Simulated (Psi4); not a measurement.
# MP3/cc-pVTZ run of CH3Al (SMILES C[Al])

What is the vertical ionisation energy of CH3Al at MP3/cc-pVTZ? 

The results are computed with Psi4 1.11.

3 further runs of the same task are left out: 3 set aside as unsound or not needed.

**1. Starting point**

CH3Al has 5 atoms, charge 0, and is taken as a singlet. As SMILES, `C[Al]`. Geometry: relaxed at PBE0-D4/def2-TZVP.

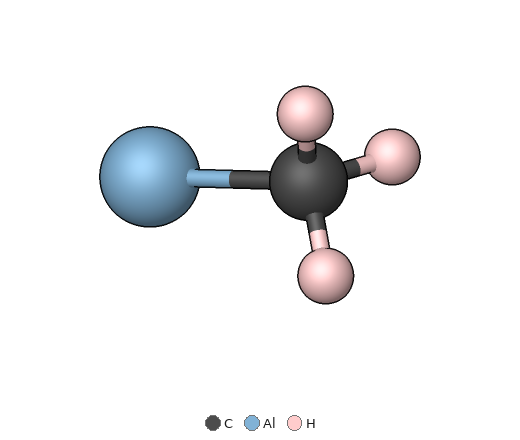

Viewed from a chosen angle; carbon dark grey, aluminium light blue, hydrogen pink.

**2. The energy at MP3/cc-pVTZ**

input.inp

```
memory 2.2 GB

molecule molecule1 {
  0 1
  C     -0.131220    -0.057510     0.054000
  Al     1.572690     0.689240    -0.647230
  H     -0.230740    -1.127460    -0.171770
  H     -0.205100     0.049890     1.144270
  H     -1.005630     0.445840    -0.379270
  symmetry c1
  no_reorient
  no_com
}

set basis cc-pVTZ
set reference rhf
set puream true
set e_convergence 1e-09
set d_convergence 1e-08
set scf_type pk
set num_frozen_docc 6
set mp_type conv

energy("mp3")
```

The run is started by

```sh
$ psi4 input.inp input.out -n 1
```

input.out:

```text
Psi4 1.11 release

   => Loading Basis Set <=

    Name: CC-PVTZ
    Role: ORBITAL
    Keyword: BASIS

         ---------------------------------------------------------
                                   SCF
                              RHF Reference
                        1 Threads,   2098 MiB Core
         ---------------------------------------------------------

  ==> Geometry <==

    Molecular point group: c1
    Full point group: C1

    Geometry (in Angstrom), charge = 0, multiplicity = 1:

       Center              X                  Y                   Z               Mass
    ------------   -----------------  -----------------  -----------------  -----------------
         C           -0.131220000000    -0.057510000000     0.054000000000    12.000000000000
         AL           1.572690000000     0.689240000000    -0.647230000000    26.981538530000
         H           -0.230740000000    -1.127460000000    -0.171770000000     1.007825032230
         H           -0.205100000000     0.049890000000     1.144270000000     1.007825032230
         H           -1.005630000000     0.445840000000    -0.379270000000     1.007825032230

  Running in c1 symmetry.

  Rotational constants: A =      5.36322  B =      0.17999  C =      0.17999 [cm^-1]
  Rotational constants: A = 160785.41816  B =   5395.97686  C =   5395.97595 [MHz]
  Nuclear repulsion =   38.261471693784713

  Charge       = 0
  Multiplicity = 1
  Electrons    = 22
  Nalpha       = 11
  Nbeta        = 11

  ==> Algorithm <==

  SCF Algorithm Type is PK.
  DIIS enabled.
  MOM disabled.
  Fractional occupation disabled.
  Guess Type is SAD.
  Energy threshold   = 1.00e-09
  Density threshold  = 1.00e-08
  Integral threshold = 1.00e-12

  ==> Primary Basis <==

  Basis Set: CC-PVTZ
    Blend: CC-PVTZ
    Number of shells: 40
    Number of basis functions: 106
    Number of Cartesian functions: 119
    Spherical Harmonics?: true
    Max angular momentum: 3

  ==> Integral Setup <==

  Using in-core PK algorithm.
   Calculation information:
      Number of atoms:                   5
      Number of AO shells:              40
      Number of primitives:            110
      Number of atomic orbitals:       119
      Number of basis functions:       106

      Integral cutoff                 1.00e-12
      Number of threads:                 1

  Performing in-core PK
  Using 32165912 doubles for integral storage.
  We computed 336610 shell quartets total.
  Whereas there are 336610 unique shell quartets.

  ==> DiskJK: Disk-Based J/K Matrices <==

    J tasked:                  Yes
    K tasked:                  Yes
    wK tasked:                  No
    Memory [MiB]:             1573
    Schwarz Cutoff:          1E-12

  Minimum eigenvalue in the overlap matrix is 1.8720244365E-03.
  Reciprocal condition number of the overlap matrix is 2.7433845833E-04.
    Using symmetric orthogonalization.

  ==> Pre-Iterations <==

  SCF Guess: Superposition of Atomic Densities via on-the-fly atomic UHF (no occupation information).

   -------------------------
    Irrep   Nso     Nmo
   -------------------------
     A        106     106
   -------------------------
    Total     106     106
   -------------------------

  ==> Iterations <==

                        Total Energy        Delta E     RMS |[F,P]|

   @RHF iter SAD:  -280.75417728986275   -2.80754e+02   0.00000e+00
   @RHF iter   1:  -281.42523386522885   -6.71057e-01   4.01607e-03 ADIIS/DIIS
   @RHF iter   2:  -281.50244875899386   -7.72149e-02   1.93695e-03 ADIIS/DIIS
   @RHF iter   3:  -281.52434876690950   -2.19000e-02   2.47290e-04 ADIIS/DIIS
   @RHF iter   4:  -281.52530190761354   -9.53141e-04   5.61351e-05 DIIS
   @RHF iter   5:  -281.52534981632579   -4.79087e-05   1.31292e-05 DIIS
   @RHF iter   6:  -281.52535301271467   -3.19639e-06   2.31664e-06 DIIS
   @RHF iter   7:  -281.52535312552885   -1.12814e-07   4.33518e-07 DIIS
   @RHF iter   8:  -281.52535312913585   -3.60700e-09   1.07646e-07 DIIS
   @RHF iter   9:  -281.52535312935527   -2.19416e-10   2.33255e-08 DIIS
   @RHF iter  10:  -281.52535312936624   -1.09708e-11   3.69745e-09 DIIS
  Energy and wave function converged.

  ==> Post-Iterations <==

    Orbital Energies [Eh]
    ---------------------

    Doubly Occupied:

       1A    -58.473740     2A    -11.181812     3A     -4.885795
       4A     -3.195362     5A     -3.195362     6A     -3.194297
       7A     -0.912603     8A     -0.532930     9A     -0.532928
      10A     -0.471641    11A     -0.278573

    Virtual:

      12A      0.044922    13A      0.044922    14A      0.115611
      15A      0.203654    16A      0.209524    17A      0.209524
      18A      0.259187    19A      0.278005    20A      0.278006
      21A      0.314155    22A      0.314155    23A      0.331617
      24A      0.342696    25A      0.342697    26A      0.459121
      27A      0.465219    28A      0.465222    29A      0.599954
      30A      0.640625    31A      0.640626    32A      0.660385
      33A      0.788726    34A      0.788727    35A      0.832230
      36A      0.892274    37A      0.892274    38A      0.898817
      39A      0.911794    40A      0.912799    41A      0.912799
      42A      0.969145    43A      0.969145    44A      1.011585
      45A      1.091323    46A      1.205783    47A      1.205785
      48A      1.235025    49A      1.240162    50A      1.240163
      51A      1.326645    52A      1.398889    53A      1.398892
      54A      1.409925    55A      1.557837    56A      1.557838
      57A      1.640594    58A      1.640595    59A      1.845303
      60A      1.847218    61A      2.380729    62A      2.380731
      63A      2.542285    64A      2.542289    65A      2.570100
      66A      2.737365    67A      3.054963    68A      3.067821
      69A      3.067823    70A      3.134240    71A      3.226700
      72A      3.226702    73A      3.350234    74A      3.350238
      75A      3.422930    76A      3.422932    77A      3.495197
      78A      3.643738    79A      3.678292    80A      3.733090
      81A      3.733093    82A      3.822734    83A      3.822740
      84A      3.839455    85A      4.063385    86A      4.063388
      87A      4.188098    88A      4.279323    89A      4.279325
      90A      4.400308    91A      4.400312    92A      4.421959
      93A      4.557171    94A      4.844756    95A      5.008037
      96A      5.008041    97A      5.255070    98A      5.356207
      99A      5.412503   100A      5.412510   101A      5.520159
     102A      5.618782   103A      5.618791   104A      6.249262
     105A      6.249267   106A     12.853418

    Final Occupation by Irrep:
              A
    DOCC [    11 ]
    NA   [    11 ]
    NB   [    11 ]

  @RHF Final Energy:  -281.52535312936624

   => Energetics <=

    Nuclear Repulsion Energy =             38.2614716937847135
    One-Electron Energy =                -465.8635642905666145
    Two-Electron Energy =                 146.0767394674157060
    Total Energy =                       -281.5253531293661808

Computation Completed

Properties will be evaluated at   0.000000,   0.000000,   0.000000 [a0]

Properties computed using the SCF density matrix

 Multipole Moments:

 ------------------------------------------------------------------------------------
     Multipole            Electronic (a.u.)      Nuclear  (a.u.)        Total (a.u.)
 ------------------------------------------------------------------------------------

 L = 1.  Multiply by 2.5417464519 to convert [e a0] to [Debye]
 Dipole X            :        -34.7214198           34.4235913           -0.2978285
 Dipole Y            :        -15.2168364           15.0863073           -0.1305291
 Dipole Z            :         14.2893909          -14.1668232            0.1225676
 Magnitude           :                                                    0.3475090

 ------------------------------------------------------------------------------------

	total time  =          5 seconds =       0.08 minutes
 MINTS: Wrapper to libmints.

   Calculation information:
      Number of threads:                 1
      Number of atoms:                   5
      Number of AO shells:              40
      Number of SO shells:              40
      Number of primitives:            110
      Number of atomic orbitals:       119
      Number of basis functions:       106

      Number of irreps:                  1
      Integral cutoff                 1.00e-12
      Number of functions per irrep: [ 106 ]

 OEINTS: Overlap, kinetic, potential, dipole, and quadrupole integrals
         stored in file 35.

      Computing two-electron integrals...done
      Computed 15813910 non-zero two-electron integrals.
        Stored in file 33.

  Module OCC Options:
  ----------------------------------------------------------------------------
  ACTIVE                        => (empty)
  BASIS_RELATIVISTIC            => (empty)
  BENCH                         => (empty)
  CACHELEVEL                    => (empty)
  CCL_ENERGY                    => (empty)
  CC_MAXITER                    => (empty)
  CC_TYPE                       => (empty)
  CEPA_OS_SCALE                 => (empty)
  CEPA_SOS_SCALE                => (empty)
  CEPA_SS_SCALE                 => (empty)
  CEPA_TYPE                     => (empty)
  CI_TYPE                       => (empty)
  CUBEPROP_BASIS_FUNCTIONS      => (empty)
  CUBEPROP_FILEPATH             => (empty)
  CUBEPROP_ISOCONTOUR_THRESHOLD => (empty)
  CUBEPROP_ORBITALS             => (empty)
  CUBEPROP_TASKS                => (empty)
  CUBIC_BASIS_TOLERANCE         => (empty)
  CUBIC_BLOCK_MAX_POINTS        => (empty)
  CUBIC_GRID_OVERAGE            => (empty)
  CUBIC_GRID_SPACING            => (empty)
  CUTOFF                        => (empty)
  DDX                           => (empty)
  DEBUG                         => (empty)
  DERTYPE                       => (empty)
  DF_BASIS_CC                   => (empty)
  DIE_IF_NOT_CONVERGED          => (empty)
  DIIS_MAX_VECS                 => (empty)
  DIIS_MIN_VECS                 => (empty)
  DKH_ORDER                     => (empty)
  DOCC                          => (empty)
  DO_DIIS                       => (empty)
  DO_LEVEL_SHIFT                => (empty)
  DO_SCS                        => (empty)
  DO_SOS                        => (empty)
  E3_SCALE                      => (empty)
  EA_POLES                      => (empty)
  EKT_EA                        => (empty)
  EKT_IP                        => (empty)
  EP_EA_POLES                   => (empty)
  EP_IP_POLES                   => (empty)
  EP_MAXITER                    => (empty)
  EXTERNAL_POTENTIAL_SYMMETRY   => (empty)
  E_CONVERGENCE                 => 1e-09           !
  FREEZE_CORE                   => (empty)
  FREEZE_CORE_POLICY            => (empty)
  FROZEN_DOCC                   => (empty)
  FROZEN_UOCC                   => (empty)
  INTEGRAL_PACKAGE              => (empty)
  IP_POLES                      => (empty)
  LEVEL_SHIFT                   => (empty)
  LITERAL_CFOUR                 => (empty)
  LS_THC_BASIS_TOLERANCE        => (empty)
  LS_THC_DF                     => (empty)
  LS_THC_PRUNING_SCHEME         => (empty)
  LS_THC_RADIAL_POINTS          => (empty)
  LS_THC_SPHERICAL_POINTS       => (empty)
  LS_THC_S_EPSILON              => (empty)
  LS_THC_WEIGHTS_TOLERANCE      => (empty)
  MAT_NUM_COLUMN_PRINT          => (empty)
  MAX_MOGRAD_CONVERGENCE        => (empty)
  MAX_RADIAL_MOMENT             => (empty)
  MBIS_D_CONVERGENCE            => (empty)
  MBIS_MAXITER                  => (empty)
  MBIS_PRUNING_SCHEME           => (empty)
  MBIS_RADIAL_POINTS            => (empty)
  MBIS_SPHERICAL_POINTS         => (empty)
  MOGRAD_DAMPING                => (empty)
  MOLDEN_WITH_VIRTUAL           => (empty)
  MO_MAXITER                    => (empty)
  MO_READ                       => (empty)
  MO_STEP_MAX                   => (empty)
  MO_WRITE                      => (empty)
  MP2_OS_SCALE                  => (empty)
  MP2_SOS_SCALE                 => (empty)
  MP2_SOS_SCALE2                => (empty)
  MP2_SS_SCALE                  => (empty)
  MP2_TYPE                      => (empty)
  MP_TYPE                       => CONV            !
  NAT_ORBS                      => (empty)
  NUM_FROZEN_DOCC               => 6               !
  NUM_FROZEN_UOCC               => (empty)
  NUM_GPUS                      => (empty)
  OCC_ORBS_PRINT                => (empty)
  OEPROP                        => (empty)
  OPT_METHOD                    => (empty)
  ORBITAL_OPTIMIZER_PACKAGE     => (empty)
  ORB_OPT                       => FALSE           !
  ORB_RESP_SOLVER               => (empty)
  ORTH_TYPE                     => (empty)
  OS_SCALE                      => (empty)
  PARENT_SYMMETRY               => (empty)
  PCG_BETA_TYPE                 => (empty)
  PCG_CONVERGENCE               => (empty)
  PCG_MAXITER                   => (empty)
  PCM                           => (empty)
  PE                            => (empty)
  PRINT                         => (empty)
  PRINT_NOONS                   => (empty)
  PROPERTIES                    => (empty)
  PROPERTIES_ORIGIN             => (empty)
  PUREAM                        => TRUE            !
  QC_MODULE                     => (empty)
  RAS1                          => (empty)
  RAS2                          => (empty)
  RAS3                          => (empty)
  RAS4                          => (empty)
  RELATIVISTIC                  => (empty)
  RELAXED                       => (empty)
  REMP_A                        => (empty)
  RESTRICTED_DOCC               => (empty)
  RESTRICTED_UOCC               => (empty)
  RMS_MOGRAD_CONVERGENCE        => (empty)
  R_CONVERGENCE                 => (empty)
  SCF_TYPE                      => PK              !
  SCREENING                     => (empty)
  SCS_TYPE                      => (empty)
  SOCC                          => (empty)
  SOS_TYPE                      => (empty)
  SPIN_SCALE_TYPE               => NONE            !
  SS_SCALE                      => (empty)
  SYMMETRIZE                    => (empty)
  TPDM_ABCD_TYPE                => (empty)
  WFN                           => (empty)
  WFN_TYPE                      => OMP3            !
  WRITER_FILE_LABEL             => (empty)
  ZORA_BASIS_TOLERANCE          => (empty)
  ZORA_NR_DEBUG                 => (empty)
  ZORA_PRUNING_SCHEME           => (empty)
  ZORA_RADIAL_POINTS            => (empty)
  ZORA_SPHERICAL_POINTS         => (empty)

 ==============================================================================
 ==============================================================================
 ==============================================================================

                             MP3

 ==============================================================================
 ==============================================================================
 ==============================================================================

	MO spaces per irreps...

	IRREP   FC    OCC   VIR  FV
	==============================
	   A     6     5    95    0
	==============================

	Computing MP2 energy using SCF MOs (Canonical MP2)...
	==============================================================================
	Nuclear Repulsion Energy (a.u.)    :    38.26147169378471
	SCF Energy (a.u.)                  :  -281.52535312936624
	REF Energy (a.u.)                  :  -281.52535312936624
	Alpha-Alpha Contribution (a.u.)    :    -0.02268058437668
	Alpha-Beta Contribution (a.u.)     :    -0.19489932926624
	Beta-Beta Contribution (a.u.)      :    -0.02268058437668
	Scaled_SS Correlation Energy (a.u.):    -0.01512038958445
	Scaled_OS Correlation Energy (a.u.):    -0.23387919511949
	SCS-MP2 Total Energy (a.u.)        :  -281.77435271407018
	SOS-MP2 Total Energy (a.u.)        :  -281.77872225741237
	SCSN-MP2 Total Energy (a.u.)       :  -281.60518878637214
	SCS-MP2-VDW Total Energy (a.u.)    :  -281.79750485520367
	SOS-PI-MP2 Total Energy (a.u.)     :  -281.79821219033897
	MP2 Correlation Energy (a.u.)      :    -0.24026049801960
	MP2 Total Energy (a.u.)            :  -281.76561362738585
	==============================================================================

	Computing MP3 energy using SCF MOs (Canonical MP3)...
	==============================================================================
	Nuclear Repulsion Energy (a.u.)    :    38.26147169378471
	SCF Energy (a.u.)                  :  -281.52535312936624
	REF Energy (a.u.)                  :  -281.52535312936624
	Alpha-Alpha Contribution (a.u.)    :    -0.02251730044269
	Alpha-Beta Contribution (a.u.)     :    -0.21917114836785
	Beta-Beta Contribution (a.u.)      :    -0.02251730044269
	MP2.5 Correlation Energy (a.u.)    :    -0.25223312363642
	MP2.5 Total Energy (a.u.)          :  -281.77758625300265
	SCS-MP3 Total Energy (a.u.)        :  -281.78033902687855
	3rd Order Energy (a.u.)            :    -0.02394525123361
	MP3 Correlation Energy (a.u.)      :    -0.26420574925323
	MP3 Total Energy (a.u.)            :  -281.78955887861946
	==============================================================================

	total time  =         12 seconds =       0.20 minutes

    Psi4 run time: 0:00:21.56
```

Wall time 23 s (1 thread of AMD EPYC 7R43 (Zen 3), shared host); peak memory 1.4 GiB.

(Continued in part 2 of 2.)
